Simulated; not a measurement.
## BH₂ClOF₂: molecular dynamics (part 1 of 4)

- system: BH₂ClOF₂
- method: RKS r2SCAN-D4/def2-SVP

It belongs to a series of runs on one base structure; here: dynamics from the highest image of the converged band. Figures and captions count atoms from 1; the log counts them from 0 in places.

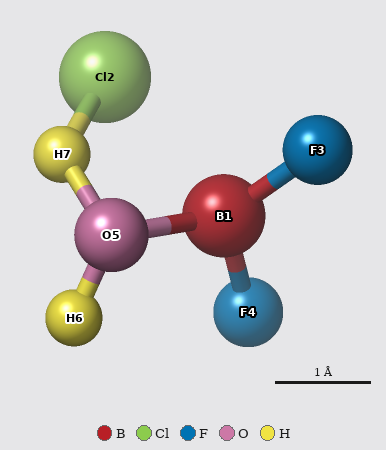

Figure 1. The input geometry (ball-and-stick view, seen at a tilt; atoms are numbered from 1 in the order of the input). Bond lengths as drawn: B–F 1.32 to 1.33 Å, B–O 1.49 Å, Cl–H 1.54 Å and H–O 0.97 to 1.25 Å.

## Input
```yaml
crystal:
  periodic: [false, false, false]
  atoms:
    - { symbol: B, position_ang: [0.05224, -0.303393, -0.059085] }
    - { symbol: Cl, position_ang: [-0.039361, 0.177987, 2.102461] }
    - { symbol: F, position_ang: [1.172472, 0.233759, -0.508658] }
    - { symbol: F, position_ang: [-1.118045, 0.028099, -0.598987] }
    - { symbol: O, position_ang: [0.157248, -1.725855, 0.361681] }
    - { symbol: H, position_ang: [-0.664182, -2.20079, 0.153849] }
    - { symbol: H, position_ang: [0.089127, -1.239405, 1.509441] }
basis:
  gaussian: { orbitals: def2-SVP }
hamiltonian:
  xc: r2scan
  dispersion: d4
md:
  timestep: 0.5
  n_steps: 200
  ensemble: nve
  temperature: 100.0
  initial_velocities: maxwell_boltzmann
  seed: 7153
```

Hardware: 2 threads of Intel Xeon @ 2.50GHz (Skylake/Cascade Lake), 64 GiB of memory available, shared host.

Run as:
```bash
dft run input.yaml --threads 2 --pin off --max-ram 3072MiB --backend cpu --events-out ev --progress --plain --runs-dir out
```

## The program's output
```
Engine: dft, x86_64-unknown-linux-gnu
Functional definition: r2SCAN
  parameter k0 = 0.174
  parameter k1 = 0.065
  parameter a1 = 4.9479
  exchange = r2scan_x(k0 = k0, k1 = k1, a1 = a1)
  correlation = r2scan_c
904 factors; their error is unknown
mean field evaluation 1: about -20697.7179 eV, gradient 5.2e1 eV
mean field evaluation 2: about -20690.7029 eV, gradient 8.2e1 eV
mean field evaluation 4: about -20701.8152 eV, gradient 2.7e0 eV
mean field evaluation 8: about -20701.8372 eV, gradient 4.6e-2 eV
mean field evaluation 16: about -20701.7941 eV, gradient 1.6e-5 eV
mean field -20701.79408864 eV, -760.7769005774 hartree, gradient 1.6e-5 eV, S^2 0.000000; 0 other end points of the search recorded, 0 dependent functions left out
the calculation of the forces begins
reference -20701.79409583 eV, -760.7769008418 hartree; 25, 25 occupied and 59, 59 virtual orbitals, 904 factors
md step     0: t =     0.00 fs  T =   100.0 K  F+E_penalty+E_count = -20701.82282677 eV  E_kin = 0.064630 eV  conserved = -20701.75819677 eV  (27 SCF iters)
these checks for a lower state are left out or cut short: starts, cluster_reference, orbital_swaps, neighbouring_geometries, increment
904 factors; their error is unknown
mean field -20701.79369450 eV, -760.7768860933 hartree, gradient 1.0e-5 eV, S^2 0.000000; 0 other end points of the search recorded, 0 dependent functions left out
the calculation of the forces begins
reference -20701.79370170 eV, -760.7768863577 hartree; 25, 25 occupied and 59, 59 virtual orbitals, 904 factors
md step     1: t =     0.50 fs  T =    99.4 K  F+E_penalty+E_count = -20701.82243137 eV  E_kin = 0.064239 eV  conserved = -20701.75819256 eV  (30 SCF iters)
[... from here on the SCF iterations and repeated set-up lines of each step are left out, up to the last step ...]
md step     2: t =     1.00 fs  T =    97.4 K  F+E_penalty+E_count = -20701.82114121 eV  E_kin = 0.062960 eV  conserved = -20701.75818165 eV  (31 SCF iters)
md step     3: t =     1.50 fs  T =    94.3 K  F+E_penalty+E_count = -20701.81912799 eV  E_kin = 0.060961 eV  conserved = -20701.75816728 eV  (30 SCF iters)
md step     4: t =     2.00 fs  T =    90.5 K  F+E_penalty+E_count = -20701.81661819 eV  E_kin = 0.058465 eV  conserved = -20701.75815326 eV  (31 SCF iters)
md step     5: t =     2.50 fs  T =    86.2 K  F+E_penalty+E_count = -20701.81383436 eV  E_kin = 0.055692 eV  conserved = -20701.75814210 eV  (30 SCF iters)
md step     6: t =     3.00 fs  T =    81.7 K  F+E_penalty+E_count = -20701.81095619 eV  E_kin = 0.052822 eV  conserved = -20701.75813397 eV  (30 SCF iters)
md step     7: t =     3.50 fs  T =    77.3 K  F+E_penalty+E_count = -20701.80811725 eV  E_kin = 0.049990 eV  conserved = -20701.75812701 eV  (31 SCF iters)
md step     8: t =     4.00 fs  T =    73.2 K  F+E_penalty+E_count = -20701.80543291 eV  E_kin = 0.047314 eV  conserved = -20701.75811879 eV  (31 SCF iters)
md step     9: t =     4.50 fs  T =    69.5 K  F+E_penalty+E_count = -20701.80303719 eV  E_kin = 0.044929 eV  conserved = -20701.75810784 eV  (31 SCF iters)
md step    10: t =     5.00 fs  T =    66.5 K  F+E_penalty+E_count = -20701.80110378 eV  E_kin = 0.043009 eV  conserved = -20701.75809513 eV  (30 SCF iters)
md step    11: t =     5.50 fs  T =    64.6 K  F+E_penalty+E_count = -20701.79983440 eV  E_kin = 0.041751 eV  conserved = -20701.75808306 eV  (31 SCF iters)
md step    12: t =     6.00 fs  T =    64.0 K  F+E_penalty+E_count = -20701.79942010 eV  E_kin = 0.041345 eV  conserved = -20701.75807488 eV  (31 SCF iters)
md step    13: t =     6.50 fs  T =    64.9 K  F+E_penalty+E_count = -20701.79999067 eV  E_kin = 0.041918 eV  conserved = -20701.75807314 eV  (31 SCF iters)
md step    14: t =     7.00 fs  T =    67.3 K  F+E_penalty+E_count = -20701.80157512 eV  E_kin = 0.043497 eV  conserved = -20701.75807856 eV  (31 SCF iters)
md step    15: t =     7.50 fs  T =    71.2 K  F+E_penalty+E_count = -20701.80409034 eV  E_kin = 0.046001 eV  conserved = -20701.75808971 eV  (31 SCF iters)
md step    16: t =     8.00 fs  T =    76.2 K  F+E_penalty+E_count = -20701.80736383 eV  E_kin = 0.049260 eV  conserved = -20701.75810351 eV  (30 SCF iters)
md step    17: t =     8.50 fs  T =    82.1 K  F+E_penalty+E_count = -20701.81118217 eV  E_kin = 0.053066 eV  conserved = -20701.75811639 eV  (26 SCF iters)
md step    18: t =     9.00 fs  T =    88.5 K  F+E_penalty+E_count = -20701.81534699 eV  E_kin = 0.057221 eV  conserved = -20701.75812575 eV  (31 SCF iters)
md step    19: t =     9.50 fs  T =    95.3 K  F+E_penalty+E_count = -20701.81971556 eV  E_kin = 0.061585 eV  conserved = -20701.75813106 eV  (31 SCF iters)
md step    20: t =    10.00 fs  T =   102.2 K  F+E_penalty+E_count = -20701.82420960 eV  E_kin = 0.066076 eV  conserved = -20701.75813393 eV  (31 SCF iters)
md step    21: t =    10.50 fs  T =   109.3 K  F+E_penalty+E_count = -20701.82879103 eV  E_kin = 0.070654 eV  conserved = -20701.75813715 eV  (30 SCF iters)
md step    22: t =    11.00 fs  T =   116.5 K  F+E_penalty+E_count = -20701.83342019 eV  E_kin = 0.075277 eV  conserved = -20701.75814272 eV  (31 SCF iters)
md step    23: t =    11.50 fs  T =   123.6 K  F+E_penalty+E_count = -20701.83802377 eV  E_kin = 0.079873 eV  conserved = -20701.75815121 eV  (31 SCF iters)
md step    24: t =    12.00 fs  T =   130.5 K  F+E_penalty+E_count = -20701.84249137 eV  E_kin = 0.084331 eV  conserved = -20701.75816036 eV  (30 SCF iters)
md step    25: t =    12.50 fs  T =   137.0 K  F+E_penalty+E_count = -20701.84670874 eV  E_kin = 0.088542 eV  conserved = -20701.75816678 eV  (30 SCF iters)
md step    26: t =    13.00 fs  T =   143.0 K  F+E_penalty+E_count = -20701.85060957 eV  E_kin = 0.092442 eV  conserved = -20701.75816749 eV  (30 SCF iters)
md step    27: t =    13.50 fs  T =   148.6 K  F+E_penalty+E_count = -20701.85422109 eV  E_kin = 0.096060 eV  conserved = -20701.75816127 eV  (29 SCF iters)
md step    28: t =    14.00 fs  T =   154.0 K  F+E_penalty+E_count = -20701.85768166 eV  E_kin = 0.099533 eV  conserved = -20701.75814914 eV  (31 SCF iters)
md step    29: t =    14.50 fs  T =   159.5 K  F+E_penalty+E_count = -20701.86122313 eV  E_kin = 0.103089 eV  conserved = -20701.75813382 eV  (30 SCF iters)
md step    30: t =    15.00 fs  T =   165.6 K  F+E_penalty+E_count = -20701.86512564 eV  E_kin = 0.107007 eV  conserved = -20701.75811877 eV  (30 SCF iters)
md step    31: t =    15.50 fs  T =   172.6 K  F+E_penalty+E_count = -20701.86966093 eV  E_kin = 0.111554 eV  conserved = -20701.75810691 eV  (29 SCF iters)
md step    32: t =    16.00 fs  T =   180.9 K  F+E_penalty+E_count = -20701.87504180 eV  E_kin = 0.116941 eV  conserved = -20701.75810065 eV  (30 SCF iters)
md step    33: t =    16.50 fs  T =   190.8 K  F+E_penalty+E_count = -20701.88138703 eV  E_kin = 0.123286 eV  conserved = -20701.75810062 eV  (30 SCF iters)
md step    34: t =    17.00 fs  T =   202.1 K  F+E_penalty+E_count = -20701.88871037 eV  E_kin = 0.130603 eV  conserved = -20701.75810694 eV  (30 SCF iters)
md step    35: t =    17.50 fs  T =   214.8 K  F+E_penalty+E_count = -20701.89692673 eV  E_kin = 0.138809 eV  conserved = -20701.75811736 eV  (26 SCF iters)
md step    36: t =    18.00 fs  T =   228.6 K  F+E_penalty+E_count = -20701.90587775 eV  E_kin = 0.147747 eV  conserved = -20701.75813065 eV  (29 SCF iters)
md step    37: t =    18.50 fs  T =   243.3 K  F+E_penalty+E_count = -20701.91535802 eV  E_kin = 0.157213 eV  conserved = -20701.75814551 eV  (29 SCF iters)
md step    38: t =    19.00 fs  T =   258.4 K  F+E_penalty+E_count = -20701.92514063 eV  E_kin = 0.166980 eV  conserved = -20701.75816086 eV  (29 SCF iters)
md step    39: t =    19.50 fs  T =   273.6 K  F+E_penalty+E_count = -20701.93499595 eV  E_kin = 0.176821 eV  conserved = -20701.75817528 eV  (28 SCF iters)
md step    40: t =    20.00 fs  T =   288.6 K  F+E_penalty+E_count = -20701.94470893 eV  E_kin = 0.186521 eV  conserved = -20701.75818765 eV  (28 SCF iters)
md step    41: t =    20.50 fs  T =   303.1 K  F+E_penalty+E_count = -20701.95409841 eV  E_kin = 0.195902 eV  conserved = -20701.75819641 eV  (28 SCF iters)
md step    42: t =    21.00 fs  T =   316.9 K  F+E_penalty+E_count = -20701.96304205 eV  E_kin = 0.204842 eV  conserved = -20701.75819977 eV  (29 SCF iters)
md step    43: t =    21.50 fs  T =   330.0 K  F+E_penalty+E_count = -20701.97149914 eV  E_kin = 0.213302 eV  conserved = -20701.75819761 eV  (29 SCF iters)
md step    44: t =    22.00 fs  T =   342.4 K  F+E_penalty+E_count = -20701.97951281 eV  E_kin = 0.221321 eV  conserved = -20701.75819192 eV  (28 SCF iters)
md step    45: t =    22.50 fs  T =   354.3 K  F+E_penalty+E_count = -20701.98717965 eV  E_kin = 0.228993 eV  conserved = -20701.75818645 eV  (29 SCF iters)
md step    46: t =    23.00 fs  T =   365.8 K  F+E_penalty+E_count = -20701.99458893 eV  E_kin = 0.236403 eV  conserved = -20701.75818613 eV  (29 SCF iters)
md step    47: t =    23.50 fs  T =   376.8 K  F+E_penalty+E_count = -20702.00175035 eV  E_kin = 0.243556 eV  conserved = -20701.75819398 eV  (28 SCF iters)
md step    48: t =    24.00 fs  T =   387.3 K  F+E_penalty+E_count = -20702.00855000 eV  E_kin = 0.250341 eV  conserved = -20701.75820872 eV  (28 SCF iters)
md step    49: t =    24.50 fs  T =   396.9 K  F+E_penalty+E_count = -20702.01476873 eV  E_kin = 0.256543 eV  conserved = -20701.75822552 eV  (29 SCF iters)
md step    50: t =    25.00 fs  T =   405.3 K  F+E_penalty+E_count = -20702.02016645 eV  E_kin = 0.261931 eV  conserved = -20701.75823529 eV  (28 SCF iters)
md step    51: t =    25.50 fs  T =   412.2 K  F+E_penalty+E_count = -20702.02461549 eV  E_kin = 0.266385 eV  conserved = -20701.75823026 eV  (29 SCF iters)
md step    52: t =    26.00 fs  T =   417.8 K  F+E_penalty+E_count = -20702.02821902 eV  E_kin = 0.270011 eV  conserved = -20701.75820766 eV  (28 SCF iters)
md step    53: t =    26.50 fs  T =   422.7 K  F+E_penalty+E_count = -20702.03134591 eV  E_kin = 0.273172 eV  conserved = -20701.75817367 eV  (29 SCF iters)
md step    54: t =    27.00 fs  T =   427.7 K  F+E_penalty+E_count = -20702.03453339 eV  E_kin = 0.276392 eV  conserved = -20701.75814173 eV  (27 SCF iters)
md step    55: t =    27.50 fs  T =   433.5 K  F+E_penalty+E_count = -20702.03828468 eV  E_kin = 0.280159 eV  conserved = -20701.75812561 eV  (29 SCF iters)
md step    56: t =    28.00 fs  T =   440.6 K  F+E_penalty+E_count = -20702.04286090 eV  E_kin = 0.284729 eV  conserved = -20701.75813188 eV  (29 SCF iters)
md step    57: t =    28.50 fs  T =   448.7 K  F+E_penalty+E_count = -20702.04818016 eV  E_kin = 0.290024 eV  conserved = -20701.75815654 eV  (29 SCF iters)
md step    58: t =    29.00 fs  T =   457.5 K  F+E_penalty+E_count = -20702.05387927 eV  E_kin = 0.295692 eV  conserved = -20701.75818694 eV  (29 SCF iters)
md step    59: t =    29.50 fs  T =   466.2 K  F+E_penalty+E_count = -20702.05950680 eV  E_kin = 0.301298 eV  conserved = -20701.75820879 eV  (29 SCF iters)
md step    60: t =    30.00 fs  T =   474.3 K  F+E_penalty+E_count = -20702.06474587 eV  E_kin = 0.306534 eV  conserved = -20701.75821219 eV  (29 SCF iters)
md step    61: t =    30.50 fs  T =   481.8 K  F+E_penalty+E_count = -20702.06956402 eV  E_kin = 0.311368 eV  conserved = -20701.75819635 eV  (30 SCF iters)
md step    62: t =    31.00 fs  T =   489.0 K  F+E_penalty+E_count = -20702.07422730 eV  E_kin = 0.316059 eV  conserved = -20701.75816855 eV  (30 SCF iters)
md step    63: t =    31.50 fs  T =   496.7 K  F+E_penalty+E_count = -20702.07918586 eV  E_kin = 0.321045 eV  conserved = -20701.75814114 eV  (30 SCF iters)
md step    64: t =    32.00 fs  T =   505.6 K  F+E_penalty+E_count = -20702.08488377 eV  E_kin = 0.326758 eV  conserved = -20701.75812590 eV  (30 SCF iters)
md step    65: t =    32.50 fs  T =   515.9 K  F+E_penalty+E_count = -20702.09157308 eV  E_kin = 0.333444 eV  conserved = -20701.75812950 eV  (28 SCF iters)
md step    66: t =    33.00 fs  T =   527.7 K  F+E_penalty+E_count = -20702.09920624 eV  E_kin = 0.341055 eV  conserved = -20701.75815168 eV  (29 SCF iters)
md step    67: t =    33.50 fs  T =   540.4 K  F+E_penalty+E_count = -20702.10744924 eV  E_kin = 0.349266 eV  conserved = -20701.75818309 eV  (29 SCF iters)
md step    68: t =    34.00 fs  T =   553.3 K  F+E_penalty+E_count = -20702.11582576 eV  E_kin = 0.357616 eV  conserved = -20701.75820952 eV  (28 SCF iters)
md step    69: t =    34.50 fs  T =   565.9 K  F+E_penalty+E_count = -20702.12393894 eV  E_kin = 0.365721 eV  conserved = -20701.75821751 eV  (29 SCF iters)
md step    70: t =    35.00 fs  T =   577.9 K  F+E_penalty+E_count = -20702.13167829 eV  E_kin = 0.373477 eV  conserved = -20701.75820146 eV  (29 SCF iters)
md step    71: t =    35.50 fs  T =   589.7 K  F+E_penalty+E_count = -20702.13930291 eV  E_kin = 0.381135 eV  conserved = -20701.75816791 eV  (28 SCF iters)
md step    72: t =    36.00 fs  T =   602.2 K  F+E_penalty+E_count = -20702.14733642 eV  E_kin = 0.389202 eV  conserved = -20701.75813397 eV  (28 SCF iters)
md step    73: t =    36.50 fs  T =   616.1 K  F+E_penalty+E_count = -20702.15630506 eV  E_kin = 0.398187 eV  conserved = -20701.75811831 eV  (27 SCF iters)
md step    74: t =    37.00 fs  T =   631.8 K  F+E_penalty+E_count = -20702.16645350 eV  E_kin = 0.408323 eV  conserved = -20701.75813066 eV  (29 SCF iters)
md step    75: t =    37.50 fs  T =   649.0 K  F+E_penalty+E_count = -20702.17759826 eV  E_kin = 0.419432 eV  conserved = -20701.75816622 eV  (30 SCF iters)
md step    76: t =    38.00 fs  T =   666.9 K  F+E_penalty+E_count = -20702.18920107 eV  E_kin = 0.430992 eV  conserved = -20701.75820896 eV  (30 SCF iters)
md step    77: t =    38.50 fs  T =   684.5 K  F+E_penalty+E_count = -20702.20061271 eV  E_kin = 0.442372 eV  conserved = -20701.75824121 eV  (30 SCF iters)
md step    78: t =    39.00 fs  T =   701.1 K  F+E_penalty+E_count = -20702.21134702 eV  E_kin = 0.453095 eV  conserved = -20701.75825206 eV  (30 SCF iters)
md step    79: t =    39.50 fs  T =   716.4 K  F+E_penalty+E_count = -20702.22124956 eV  E_kin = 0.463008 eV  conserved = -20701.75824185 eV  (30 SCF iters)
md step    80: t =    40.00 fs  T =   730.7 K  F+E_penalty+E_count = -20702.23049536 eV  E_kin = 0.472275 eV  conserved = -20701.75822055 eV  (29 SCF iters)
md step    81: t =    40.50 fs  T =   744.6 K  F+E_penalty+E_count = -20702.23943678 eV  E_kin = 0.481235 eV  conserved = -20701.75820170 eV  (29 SCF iters)
md step    82: t =    41.00 fs  T =   758.4 K  F+E_penalty+E_count = -20702.24838285 eV  E_kin = 0.490185 eV  conserved = -20701.75819803 eV  (30 SCF iters)
md step    83: t =    41.50 fs  T =   772.4 K  F+E_penalty+E_count = -20702.25740122 eV  E_kin = 0.499186 eV  conserved = -20701.75821570 eV  (30 SCF iters)
md step    84: t =    42.00 fs  T =   786.0 K  F+E_penalty+E_count = -20702.26622494 eV  E_kin = 0.507973 eV  conserved = -20701.75825163 eV  (29 SCF iters)
md step    85: t =    42.50 fs  T =   798.4 K  F+E_penalty+E_count = -20702.27430440 eV  E_kin = 0.516011 eV  conserved = -20701.75829338 eV  (29 SCF iters)
md step    86: t =    43.00 fs  T =   808.7 K  F+E_penalty+E_count = -20702.28099617 eV  E_kin = 0.522671 eV  conserved = -20701.75832495 eV  (29 SCF iters)
md step    87: t =    43.50 fs  T =   816.2 K  F+E_penalty+E_count = -20702.28581518 eV  E_kin = 0.527482 eV  conserved = -20701.75833296 eV  (29 SCF iters)
md step    88: t =    44.00 fs  T =   820.6 K  F+E_penalty+E_count = -20702.28864259 eV  E_kin = 0.530329 eV  conserved = -20701.75831379 eV  (29 SCF iters)
md step    89: t =    44.50 fs  T =   822.4 K  F+E_penalty+E_count = -20702.28977968 eV  E_kin = 0.531503 eV  conserved = -20701.75827687 eV  (29 SCF iters)
md step    90: t =    45.00 fs  T =   822.5 K  F+E_penalty+E_count = -20702.28980362 eV  E_kin = 0.531564 eV  conserved = -20701.75824009 eV  (30 SCF iters)
md step    91: t =    45.50 fs  T =   821.7 K  F+E_penalty+E_count = -20702.28929051 eV  E_kin = 0.531070 eV  conserved = -20701.75822065 eV  (30 SCF iters)
md step    92: t =    46.00 fs  T =   820.6 K  F+E_penalty+E_count = -20702.28855190 eV  E_kin = 0.530327 eV  conserved = -20701.75822524 eV  (26 SCF iters)
md step    93: t =    46.50 fs  T =   818.9 K  F+E_penalty+E_count = -20702.28753151 eV  E_kin = 0.529284 eV  conserved = -20701.75824710 eV  (29 SCF iters)
md step    94: t =    47.00 fs  T =   816.4 K  F+E_penalty+E_count = -20702.28591048 eV  E_kin = 0.527641 eV  conserved = -20701.75826988 eV  (29 SCF iters)
md step    95: t =    47.50 fs  T =   812.4 K  F+E_penalty+E_count = -20702.28335275 eV  E_kin = 0.525075 eV  conserved = -20701.75827785 eV  (29 SCF iters)
md step    96: t =    48.00 fs  T =   806.9 K  F+E_penalty+E_count = -20702.27974792 eV  E_kin = 0.521485 eV  conserved = -20701.75826340 eV  (29 SCF iters)
md step    97: t =    48.50 fs  T =   800.1 K  F+E_penalty+E_count = -20702.27533231 eV  E_kin = 0.517103 eV  conserved = -20701.75822948 eV  (29 SCF iters)
md step    98: t =    49.00 fs  T =   792.9 K  F+E_penalty+E_count = -20702.27064330 eV  E_kin = 0.512456 eV  conserved = -20701.75818779 eV  (30 SCF iters)
md step    99: t =    49.50 fs  T =   786.3 K  F+E_penalty+E_count = -20702.26633831 eV  E_kin = 0.508185 eV  conserved = -20701.75815307 eV  (29 SCF iters)
md step   100: t =    50.00 fs  T =   781.1 K  F+E_penalty+E_count = -20702.26296366 eV  E_kin = 0.504826 eV  conserved = -20701.75813749 eV  (30 SCF iters)
md step   101: t =    50.50 fs  T =   777.7 K  F+E_penalty+E_count = -20702.26076661 eV  E_kin = 0.502621 eV  conserved = -20701.75814545 eV  (30 SCF iters)
md step   102: t =    51.00 fs  T =   775.9 K  F+E_penalty+E_count = -20702.25962604 eV  E_kin = 0.501454 eV  conserved = -20701.75817215 eV  (30 SCF iters)
md step   103: t =    51.50 fs  T =   775.1 K  F+E_penalty+E_count = -20702.25912860 eV  E_kin = 0.500924 eV  conserved = -20701.75820499 eV  (30 SCF iters)
md step   104: t =    52.00 fs  T =   774.5 K  F+E_penalty+E_count = -20702.25876325 eV  E_kin = 0.500533 eV  conserved = -20701.75822982 eV  (30 SCF iters)
md step   105: t =    52.50 fs  T =   773.5 K  F+E_penalty+E_count = -20702.25814659 eV  E_kin = 0.499910 eV  conserved = -20701.75823670 eV  (29 SCF iters)
md step   106: t =    53.00 fs  T =   772.0 K  F+E_penalty+E_count = -20702.25717274 eV  E_kin = 0.498947 eV  conserved = -20701.75822604 eV  (28 SCF iters)
```

The r2SCAN-D4/def2-SVP dynamics run behind this (7 atoms in its input) took 6.9 min (wall time) on 2 threads of Intel Xeon Platinum 8259CL (Skylake/Cascade Lake). The machine was shared, and the program was a development build.
